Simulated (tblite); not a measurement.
# Geometry relaxation of C₄H₉ClSSi

System: C₄H₉ClSSi.
Method: GFN2-xTB geometry optimisation, gas phase (tblite 0.8.0).

It belongs to a series of runs on one base structure; here: H on Si replaced by allyl.

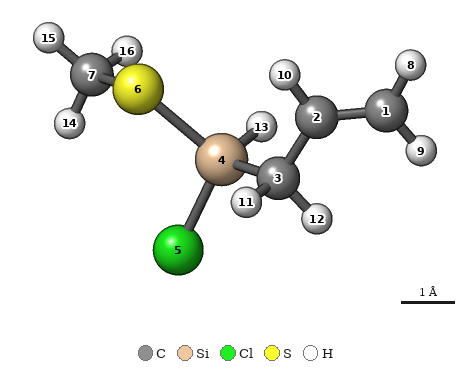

**Figure 1.** The input geometry (ball-and-stick view, seen at a tilt; atoms are numbered from 1 in the order of the input). Bond lengths as drawn: Cl–Si 2.03 Å, C–C 1.33 to 1.50 Å, C–H 1.09 to 1.10 Å, C–S 1.81 Å, C–Si 1.86 Å, H–Si 1.49 Å and S–Si 2.15 Å.

### Input file
```
{"job": {"kind": "relax", "xc": "GFN2-xTB", "basis": "xTB"}, "charge": 0, "multiplicity": 1}
C     -3.141000    -0.567200     0.568800
C     -2.023400     0.150800     0.659100
C     -1.234500     0.668100    -0.510000
Si     0.498500     0.029000    -0.713500
Cl     1.339600     0.802900    -2.395100
S      1.696700     0.605000     0.977900
C      3.299400    -0.159300     0.632500
H     -3.665900    -0.896500     1.465000
H     -3.581300    -0.825400    -0.389200
H     -1.645100     0.389000     1.667000
H     -1.208800     1.762800    -0.430900
H     -1.794500     0.455000    -1.438300
H      0.539000    -1.456200    -0.824100
H      3.740400     0.240100    -0.283900
H      3.979500     0.057100     1.465000
H      3.193800    -1.246200     0.555700
```

The first line tells a small driver script what to run in tblite; the rest is the geometry in Å.

Machine: 1 CPU thread, shared host.

Run as:
```bash
OMP_NUM_THREADS=1 python <driver script> task.json out
```

### The program's output
```
step      E/eV     max force
  0    -617.74588    1.361
  1    -617.79904    0.358
  2    -617.80796    0.387
  3    -617.81125    0.174
  4    -617.81398    0.199
  5    -617.81892    0.131
  6    -617.82027    0.111
  7    -617.82225    0.095
  8    -617.82353    0.091
  9    -617.82531    0.131
 10    -617.82700    0.134
 11    -617.82883    0.125
 12    -617.83052    0.104
 13    -617.83220    0.100
 14    -617.83383    0.134
 15    -617.83529    0.110
 16    -617.83639    0.074
 17    -617.83720    0.076
 18    -617.83795    0.074
 19    -617.83885    0.097
 20    -617.83982    0.082
 21    -617.84061    0.062
 22    -617.84114    0.060
 23    -617.84159    0.064
 24    -617.84212    0.084
 25    -617.84275    0.080
 26    -617.84336    0.057
 27    -617.84389    0.050
 28    -617.84436    0.055
 29    -617.84479    0.061
 30    -617.84513    0.052
 31    -617.84540    0.047
 32    -617.84564    0.038
 33    -617.84590    0.048
 34    -617.84615    0.044
 35    -617.84635    0.036
 36    -617.84653    0.036
 37    -617.84674    0.040
 38    -617.84697    0.044
 39    -617.84718    0.038
 40    -617.84736    0.035
 41    -617.84756    0.038
 42    -617.84776    0.037
 43    -617.84794    0.028
 44    -617.84808    0.035
 45    -617.84822    0.036
 46    -617.84841    0.050
 47    -617.84866    0.055
 48    -617.84890    0.040
 49    -617.84905    0.030
 50    -617.84916    0.029
 51    -617.84926    0.027
 52    -617.84937    0.024
 53    -617.84945    0.018
 54    -617.84951    0.021
 55    -617.84956    0.018
 56    -617.84963    0.022
 57    -617.84969    0.024
 58    -617.84974    0.017
 59    -617.84979    0.019
 60    -617.84983    0.020
 61    -617.84988    0.020
 62    -617.84993    0.024
 63    -617.84999    0.021
 64    -617.85003    0.017
 65    -617.85007    0.015
 66    -617.85010    0.012
 67    -617.85012    0.013
 68    -617.85015    0.020
 69    -617.85018    0.023
 70    -617.85021    0.021
 71    -617.85024    0.015
 72    -617.85026    0.015
 73    -617.85028    0.017
 74    -617.85030    0.012
 75    -617.85031    0.012
 76    -617.85032    0.013
 77    -617.85034    0.016
 78    -617.85037    0.019
 79    -617.85039    0.012
 80    -617.85040    0.009
```

### Trajectory as extended XYZ (Å, eV, eV/Å), 14 of the 81 frames kept, from step=0 to step=80
```
16
Properties=species:S:1:pos:R:3:forces:R:3 step=0 energy=-617.74588
C    -3.1410   -0.5672    0.5688    0.3580   0.2980   0.1020
C    -2.0234    0.1508    0.6591   -0.2300  -0.3310   0.4090
C    -1.2345    0.6681   -0.5100   -1.2860   0.4460  -0.0260
Si    0.4985    0.0290   -0.7135    0.9120  -0.8750  -0.1090
Cl    1.3396    0.8029   -2.3951   -0.0560  -0.0540   0.0300
S     1.6967    0.6050    0.9779   -0.1240   0.1020   0.2230
C     3.2994   -0.1593    0.6325    0.5760  -0.3540  -0.0730
H    -3.6659   -0.8965    1.4650    0.1720   0.0950  -0.4290
H    -3.5813   -0.8254   -0.3892    0.1080   0.0140   0.2610
H    -1.6451    0.3890    1.6670   -0.0230  -0.0450  -0.6910
H    -1.2088    1.7628   -0.4309    0.0600  -0.0640   0.0450
H    -1.7945    0.4550   -1.4383    0.1620   0.0010   0.3120
H     0.5390   -1.4562   -0.8241    0.0110   0.4790   0.0360
H     3.7404    0.2401   -0.2839   -0.2170  -0.0410   0.1170
H     3.9795    0.0571    1.4650   -0.3620   0.0610  -0.1660
H     3.1938   -1.2462    0.5557   -0.0630   0.2660  -0.0400
16
Properties=species:S:1:pos:R:3:forces:R:3 step=6 energy=-617.82027
C    -3.1331   -0.5585    0.5699    0.0210  -0.0210  -0.0070
C    -2.0213    0.1470    0.6564    0.0510   0.0160   0.0470
C    -1.2571    0.6792   -0.5082   -0.0560   0.0350  -0.0390
Si    0.5137    0.0095   -0.7014    0.0430  -0.0320   0.0000
Cl    1.3326    0.7900   -2.3906   -0.0170  -0.0450   0.0360
S     1.6998    0.5984    0.9989   -0.1060  -0.0160   0.0270
C     3.3100   -0.1700    0.6277   -0.0290  -0.0010  -0.0040
H    -3.6609   -0.9007    1.4423    0.0180  -0.0120   0.0370
H    -3.5704   -0.8247   -0.3765   -0.0040  -0.0010  -0.0920
H    -1.6190    0.3966    1.6267    0.0810   0.0230   0.0530
H    -1.2060    1.7684   -0.4182    0.0040  -0.0130  -0.0060
H    -1.8053    0.4517   -1.4237    0.0110   0.0420  -0.0390
H     0.5482   -1.4453   -0.8213    0.0260   0.0190   0.0330
H     3.7193    0.2425   -0.2900   -0.0500  -0.0040   0.0250
H     3.9555    0.0706    1.4678   -0.0180  -0.0240  -0.0640
H     3.1862   -1.2459    0.5459    0.0250   0.0330  -0.0050
16
Properties=species:S:1:pos:R:3:forces:R:3 step=12 energy=-617.83052
C    -3.1115   -0.5618    0.5678   -0.0020   0.0120   0.0290
C    -2.0050    0.1505    0.6602    0.0720   0.0560  -0.0500
C    -1.2618    0.6867   -0.5157    0.0320   0.0590  -0.0500
Si    0.5032    0.0015   -0.6904    0.0270  -0.0070  -0.0090
Cl    1.3288    0.7610   -2.3792    0.0420   0.0090  -0.0230
S     1.6620    0.5751    1.0299    0.0170  -0.0370  -0.0110
C     3.2778   -0.1662    0.6255    0.0490  -0.0230   0.0000
H    -3.6400   -0.9115    1.4358    0.0000  -0.0510   0.0490
H    -3.5462   -0.8126   -0.3868    0.0170   0.0090   0.0070
H    -1.5702    0.4038    1.6192   -0.0800  -0.0590  -0.0150
H    -1.2017    1.7745   -0.4172    0.0170   0.0030  -0.0110
H    -1.8108    0.4751   -1.4363    0.0120   0.0010   0.0590
H     0.5685   -1.4496   -0.7986   -0.0320  -0.0530   0.0190
H     3.6730    0.2538   -0.2942   -0.0870   0.0490  -0.0120
H     3.9406    0.0725    1.4502   -0.0150   0.0300   0.0200
H     3.1856   -1.2440    0.5359   -0.0700   0.0030  -0.0010
16
Properties=species:S:1:pos:R:3:forces:R:3 step=18 energy=-617.83795
C    -3.0907   -0.5605    0.5697    0.0160  -0.0020  -0.0230
C    -1.9875    0.1592    0.6549   -0.0030   0.0010  -0.0010
C    -1.2516    0.7033   -0.5247   -0.0030  -0.0200   0.0430
Si    0.5051   -0.0120   -0.6920   -0.0700   0.0210   0.0100
Cl    1.3462    0.7401   -2.3766    0.0520  -0.0090   0.0000
S     1.6334    0.5455    1.0519   -0.0160   0.0190   0.0180
C     3.2557   -0.1644    0.6246   -0.0400   0.0190   0.0000
H    -3.6080   -0.9316    1.4391    0.0480   0.0100  -0.0430
H    -3.5249   -0.8005   -0.3884   -0.0310  -0.0160   0.0370
H    -1.5546    0.3931    1.6185    0.0010   0.0130  -0.0250
H    -1.1864    1.7910   -0.4244    0.0390  -0.0340  -0.0030
H    -1.8119    0.4945   -1.4386    0.0320   0.0020   0.0390
H     0.5664   -1.4674   -0.7742   -0.0530  -0.0020  -0.0250
H     3.6085    0.2785   -0.3008    0.0170  -0.0100  -0.0050
H     3.9277    0.0816    1.4396   -0.0060   0.0030  -0.0120
H     3.1647   -1.2415    0.5274    0.0180   0.0060  -0.0090
16
Properties=species:S:1:pos:R:3:forces:R:3 step=25 energy=-617.84275
C    -3.0720   -0.5643    0.5662   -0.0190  -0.0070  -0.0020
C    -1.9761    0.1664    0.6498   -0.0490  -0.0450   0.0360
C    -1.2416    0.7133   -0.5246   -0.0220  -0.0110   0.0140
Si    0.4997   -0.0204   -0.6893    0.0120  -0.0160  -0.0220
Cl    1.3867    0.7137   -2.3594    0.0270  -0.0100   0.0130
S     1.6045    0.5320    1.0667    0.0410  -0.0120   0.0060
C     3.2307   -0.1556    0.6206   -0.0010   0.0080   0.0040
H    -3.5714   -0.9494    1.4385    0.0110   0.0130   0.0060
H    -3.5257   -0.8017   -0.3827    0.0190  -0.0100  -0.0100
H    -1.5447    0.3937    1.6136    0.0370   0.0250   0.0310
H    -1.1550    1.7966   -0.4229   -0.0170   0.0480   0.0060
H    -1.8052    0.5074   -1.4326   -0.0210   0.0260  -0.0730
H     0.5260   -1.4752   -0.7767   -0.0260  -0.0290  -0.0180
H     3.5709    0.2925   -0.3069    0.0060   0.0110  -0.0080
H     3.9104    0.0930    1.4275    0.0050   0.0160   0.0160
H     3.1552   -1.2331    0.5180   -0.0030  -0.0060   0.0010
16
Properties=species:S:1:pos:R:3:forces:R:3 step=31 energy=-617.84540
C    -3.0651   -0.5703    0.5700    0.0110   0.0040  -0.0020
C    -1.9736    0.1670    0.6499    0.0000   0.0170  -0.0150
C    -1.2447    0.7202   -0.5276    0.0230   0.0100  -0.0080
Si    0.4915   -0.0312   -0.6889    0.0200  -0.0080  -0.0160
Cl    1.4259    0.6911   -2.3399   -0.0100  -0.0140   0.0140
S     1.5951    0.5200    1.0718   -0.0320  -0.0250  -0.0230
C     3.2247   -0.1494    0.6178    0.0000   0.0020   0.0080
H    -3.5564   -0.9592    1.4448   -0.0070   0.0050  -0.0050
H    -3.5161   -0.8079   -0.3801   -0.0010  -0.0200   0.0070
H    -1.5337    0.4006    1.6103   -0.0090  -0.0020  -0.0090
H    -1.1486    1.8027   -0.4155   -0.0190   0.0160   0.0080
H    -1.8045    0.5310   -1.4440   -0.0260   0.0040   0.0250
H     0.4858   -1.4876   -0.7914   -0.0060   0.0150   0.0070
H     3.5571    0.3033   -0.3109    0.0070  -0.0010   0.0130
H     3.9020    0.1059    1.4251    0.0160  -0.0050  -0.0060
H     3.1529   -1.2273    0.5143    0.0330   0.0030   0.0030
16
Properties=species:S:1:pos:R:3:forces:R:3 step=37 energy=-617.84674
C    -3.0582   -0.5729    0.5692    0.0030  -0.0060   0.0020
C    -1.9713    0.1711    0.6467    0.0190   0.0180  -0.0020
C    -1.2446    0.7301   -0.5301   -0.0210   0.0060  -0.0060
Si    0.4860   -0.0380   -0.6959   -0.0290   0.0120   0.0250
Cl    1.4466    0.6742   -2.3316   -0.0030   0.0030  -0.0330
S     1.5837    0.4998    1.0717    0.0030  -0.0160   0.0140
C     3.2232   -0.1462    0.6194    0.0290  -0.0150  -0.0070
H    -3.5482   -0.9597    1.4454    0.0000  -0.0040   0.0140
H    -3.5102   -0.8215   -0.3772    0.0050   0.0020  -0.0150
H    -1.5309    0.4061    1.6065   -0.0190   0.0040  -0.0010
H    -1.1514    1.8130   -0.4094    0.0160  -0.0310  -0.0080
H    -1.8151    0.5471   -1.4417    0.0130   0.0060   0.0110
H     0.4601   -1.4938   -0.7967   -0.0070   0.0070  -0.0030
H     3.5521    0.3112   -0.3081   -0.0050   0.0080  -0.0020
H     3.9024    0.1134    1.4238   -0.0180   0.0130   0.0140
H     3.1681   -1.2248    0.5138    0.0150  -0.0080  -0.0010
16
Properties=species:S:1:pos:R:3:forces:R:3 step=43 energy=-617.84794
C    -3.0518   -0.5774    0.5688   -0.0070   0.0120   0.0020
C    -1.9725    0.1781    0.6452   -0.0090  -0.0120   0.0070
C    -1.2483    0.7375   -0.5319    0.0090   0.0020   0.0100
Si    0.4779   -0.0391   -0.6984    0.0060  -0.0130  -0.0180
Cl    1.4533    0.6582   -2.3354   -0.0260   0.0030   0.0090
S     1.5775    0.4695    1.0761    0.0120  -0.0060   0.0080
C     3.2293   -0.1478    0.6201   -0.0210   0.0110   0.0080
H    -3.5397   -0.9606    1.4484    0.0000  -0.0140  -0.0150
H    -3.5001   -0.8326   -0.3783    0.0060  -0.0010   0.0110
H    -1.5379    0.4167    1.6061    0.0000   0.0210   0.0050
H    -1.1461    1.8175   -0.4080    0.0050   0.0260   0.0000
H    -1.8237    0.5621   -1.4408    0.0150  -0.0090  -0.0150
H     0.4337   -1.4928   -0.8032   -0.0050  -0.0250  -0.0120
H     3.5485    0.3208   -0.3052    0.0020  -0.0050   0.0090
H     3.8964    0.1262    1.4301    0.0050  -0.0030  -0.0080
H     3.1958   -1.2273    0.5124    0.0090   0.0110  -0.0020
16
Properties=species:S:1:pos:R:3:forces:R:3 step=49 energy=-617.84905
C    -3.0450   -0.5772    0.5699    0.0190  -0.0210  -0.0100
C    -1.9734    0.1896    0.6463   -0.0140   0.0140   0.0010
C    -1.2466    0.7482   -0.5306    0.0020  -0.0080   0.0020
Si    0.4691   -0.0526   -0.7005    0.0000  -0.0150   0.0110
Cl    1.4460    0.6431   -2.3363   -0.0080   0.0070   0.0130
S     1.5665    0.4309    1.0839   -0.0100  -0.0030  -0.0100
C     3.2302   -0.1457    0.6236    0.0120   0.0010  -0.0070
H    -3.5291   -0.9735    1.4458    0.0050   0.0250   0.0020
H    -3.4852   -0.8434   -0.3774    0.0030   0.0040  -0.0130
H    -1.5453    0.4410    1.6072   -0.0020   0.0040   0.0020
H    -1.1354    1.8281   -0.4077    0.0080  -0.0080   0.0070
H    -1.8182    0.5765   -1.4428   -0.0110  -0.0050   0.0070
H     0.4009   -1.5054   -0.8184    0.0020  -0.0030  -0.0080
H     3.5395    0.3328   -0.2994   -0.0010   0.0190  -0.0100
H     3.8916    0.1409    1.4336    0.0090  -0.0020   0.0030
H     3.2269   -1.2246    0.5088   -0.0140  -0.0080   0.0100
16
Properties=species:S:1:pos:R:3:forces:R:3 step=55 energy=-617.84956
C    -3.0387   -0.5807    0.5678   -0.0100   0.0140   0.0040
C    -1.9753    0.1967    0.6471    0.0180  -0.0010  -0.0020
C    -1.2453    0.7504   -0.5292   -0.0010   0.0000  -0.0060
Si    0.4643   -0.0630   -0.6997   -0.0040  -0.0040   0.0160
Cl    1.4399    0.6404   -2.3314    0.0100   0.0090  -0.0050
S     1.5622    0.4145    1.0860   -0.0110   0.0020   0.0010
C     3.2317   -0.1437    0.6234    0.0050  -0.0020  -0.0010
H    -3.5241   -0.9716    1.4448   -0.0120   0.0000   0.0030
H    -3.4763   -0.8479   -0.3805    0.0110  -0.0120  -0.0030
H    -1.5510    0.4534    1.6083   -0.0090   0.0010   0.0010
H    -1.1268    1.8295   -0.4061    0.0080  -0.0120  -0.0030
H    -1.8186    0.5807   -1.4411   -0.0040   0.0040   0.0090
H     0.3878   -1.5145   -0.8283    0.0040   0.0000   0.0000
H     3.5352    0.3418   -0.2983   -0.0030  -0.0060  -0.0010
H     3.8918    0.1459    1.4338   -0.0020   0.0030  -0.0010
H     3.2356   -1.2229    0.5094    0.0020   0.0030  -0.0120
16
Properties=species:S:1:pos:R:3:forces:R:3 step=62 energy=-617.84993
C    -3.0394   -0.5784    0.5678    0.0020  -0.0050   0.0020
C    -1.9767    0.1997    0.6493    0.0000   0.0020   0.0000
C    -1.2436    0.7474   -0.5278   -0.0010   0.0030   0.0030
Si    0.4637   -0.0702   -0.6986   -0.0050   0.0070  -0.0050
Cl    1.4374    0.6467   -2.3270    0.0070  -0.0030   0.0020
S     1.5596    0.4073    1.0878    0.0200  -0.0130  -0.0050
C     3.2326   -0.1428    0.6224   -0.0060  -0.0020  -0.0050
H    -3.5317   -0.9645    1.4432   -0.0080   0.0010   0.0010
H    -3.4651   -0.8569   -0.3828   -0.0030  -0.0010   0.0010
H    -1.5600    0.4631    1.6120   -0.0040   0.0070  -0.0050
H    -1.1166    1.8256   -0.4063   -0.0040  -0.0040   0.0020
H    -1.8210    0.5815   -1.4378    0.0120  -0.0020   0.0050
H     0.3870   -1.5209   -0.8343    0.0080   0.0020   0.0020
H     3.5335    0.3446   -0.2994   -0.0090   0.0020   0.0100
H     3.8922    0.1486    1.4331   -0.0110  -0.0050  -0.0120
H     3.2408   -1.2218    0.5042    0.0010   0.0110   0.0030
16
Properties=species:S:1:pos:R:3:forces:R:3 step=68 energy=-617.85015
C    -3.0362   -0.5798    0.5686   -0.0020   0.0010  -0.0020
C    -1.9779    0.2046    0.6508   -0.0070   0.0010   0.0000
C    -1.2418    0.7492   -0.5259    0.0010  -0.0040   0.0010
Si    0.4609   -0.0763   -0.6990    0.0070   0.0030  -0.0100
Cl    1.4440    0.6427   -2.3216   -0.0010  -0.0040   0.0070
S     1.5543    0.3878    1.0911   -0.0020   0.0040   0.0190
C     3.2306   -0.1421    0.6199   -0.0010   0.0020   0.0020
H    -3.5347   -0.9616    1.4426    0.0080   0.0040  -0.0010
H    -3.4540   -0.8667   -0.3831   -0.0020   0.0010   0.0020
H    -1.5673    0.4776    1.6132   -0.0060   0.0020   0.0020
H    -1.1087    1.8264   -0.4040   -0.0070   0.0030   0.0040
H    -1.8191    0.5866   -1.4360    0.0000  -0.0040  -0.0070
H     0.3807   -1.5261   -0.8396    0.0020  -0.0040  -0.0040
H     3.5232    0.3532   -0.2998    0.0020   0.0000  -0.0070
H     3.8876    0.1537    1.4302    0.0080   0.0000   0.0020
H     3.2510   -1.2201    0.4987    0.0010  -0.0050  -0.0070
16
Properties=species:S:1:pos:R:3:forces:R:3 step=74 energy=-617.85030
C    -3.0381   -0.5791    0.5684   -0.0020  -0.0010   0.0000
C    -1.9808    0.2063    0.6512   -0.0010  -0.0030   0.0000
C    -1.2409    0.7472   -0.5248   -0.0010   0.0020   0.0000
Si    0.4630   -0.0771   -0.6973   -0.0020  -0.0010   0.0120
Cl    1.4469    0.6443   -2.3179    0.0010   0.0020   0.0040
S     1.5549    0.3833    1.0959   -0.0010  -0.0030  -0.0060
C     3.2309   -0.1422    0.6182    0.0030  -0.0010   0.0000
H    -3.5382   -0.9565    1.4431   -0.0020  -0.0010   0.0010
H    -3.4525   -0.8710   -0.3832   -0.0020  -0.0030   0.0010
H    -1.5764    0.4851    1.6146    0.0020  -0.0010  -0.0010
H    -1.1103    1.8246   -0.4020    0.0040   0.0050  -0.0100
H    -1.8157    0.5830   -1.4363   -0.0010  -0.0010  -0.0010
H     0.3861   -1.5271   -0.8435   -0.0010   0.0060   0.0010
H     3.5206    0.3554   -0.3014   -0.0030   0.0040   0.0010
H     3.8899    0.1527    1.4274    0.0070  -0.0030  -0.0010
H     3.2531   -1.2199    0.4933    0.0000  -0.0010  -0.0010
16
Properties=species:S:1:pos:R:3:forces:R:3 step=80 energy=-617.85040
C    -3.0399   -0.5791    0.5685    0.0010   0.0020   0.0000
C    -1.9841    0.2084    0.6507    0.0030   0.0030  -0.0010
C    -1.2414    0.7471   -0.5246    0.0000  -0.0020  -0.0030
Si    0.4631   -0.0773   -0.6923    0.0000   0.0000  -0.0010
Cl    1.4496    0.6453   -2.3111    0.0010   0.0060   0.0020
S     1.5564    0.3773    1.1011    0.0020  -0.0020   0.0030
C     3.2327   -0.1426    0.6171    0.0000  -0.0010  -0.0030
H    -3.5413   -0.9538    1.4439    0.0010  -0.0010  -0.0010
H    -3.4523   -0.8761   -0.3824    0.0000   0.0020   0.0000
H    -1.5820    0.4902    1.6143    0.0000   0.0010  -0.0010
H    -1.1100    1.8253   -0.4066   -0.0050  -0.0050   0.0010
H    -1.8140    0.5804   -1.4373    0.0000  -0.0030   0.0000
H     0.3875   -1.5262   -0.8457   -0.0050  -0.0030   0.0070
H     3.5167    0.3594   -0.3018    0.0030   0.0010   0.0000
H     3.8952    0.1504    1.4243   -0.0050  -0.0020  -0.0010
H     3.2562   -1.2197    0.4878    0.0020   0.0010  -0.0010
```

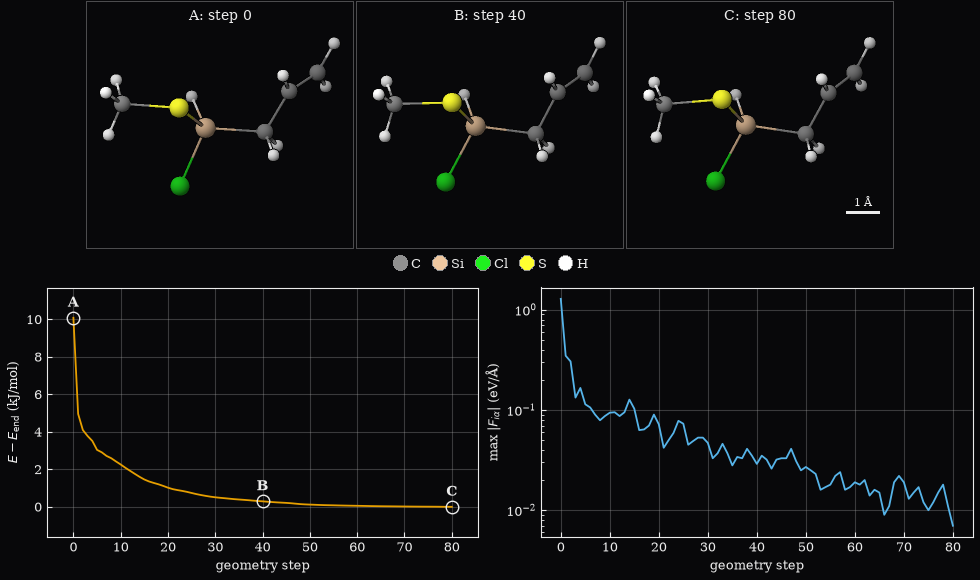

**Figure 2.** Frames of the relaxation (ball-and-stick view, seen at a tilt) above the curves, on which the letters mark them (steps are counted from 0).

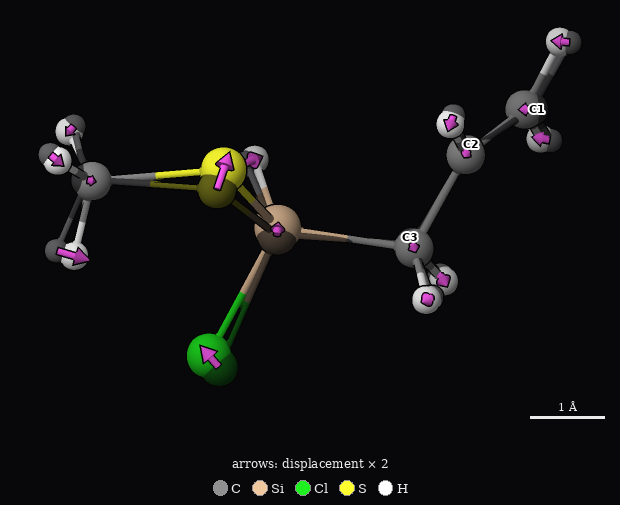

**Figure 3.** Start (faint) and end (solid) with the displacements as pink arrows, magnified 2 times (ball-and-stick view, seen at a tilt). The two geometries are laid on each other by the best rigid fit. The largest move after the best rigid fit is that of S6, 0.30 Å. By element the largest moves are S 0.30 Å, H 0.25 Å, Cl 0.21 Å, Si 0.11 Å, C 0.10 Å. Among the contacts that change: C3–Si4 1.858 → 1.901 Å, Si4–H13 1.490 → 1.459 Å, C2–H10 1.103 → 1.081 Å, C1–H8 1.090 → 1.076 Å. Among the angles that change: C2–C3–Si4 117.2° → 111.1°, C3–Si4–S6 110.0° → 106.9°, C1–C2–H10 117.8° → 120.6°. After 80 geometry steps the energy has fallen by 10.1 kJ/mol. The largest force component goes from 1.3 to 0.007 eV/Å. (Atoms are counted from 1 in the order of the input.)

### Summary

```json
{"quantity": "outcome", "value": "converged"}
{"quantity": "total energy", "value": "−617.8504 eV"}
{"quantity": "wall time", "value": "1.1 s"}
{"quantity": "peak memory", "value": "0.18 GiB"}
```

Hardware: one thread of Arm Neoverse N1. The machine was shared with other jobs.
